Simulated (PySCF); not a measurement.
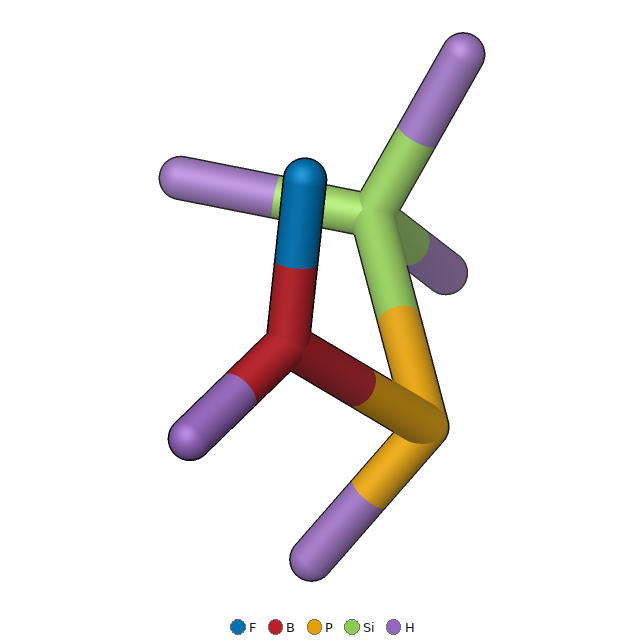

A stick model of a molecule. Every bond is drawn as one stick, whatever its order.

Computed geometry: PBE0-D3(BJ)/def2-SVP optimisation. No frequency run is at hand to confirm it as a minimum.

Give the formula.

Answer. BFH5PSi, 9 atoms: 1 boron, 1 fluorine, 5 hydrogen, 1 phosphorus and 1 silicon.

How many bonds of each kind are drawn?

Answer. 3 Si–H, 1 B–F, 1 B–P, 1 P–Si, 1 B–H, 1 P–H.

Give a SMILES string for it.

Answer. FBP[SiH3]

Run time: the PBE0-D3(BJ)/def2-SVP geometry optimisation behind this (9 atoms in its input) took 9.6 s of wall time on one thread (processor not recorded).
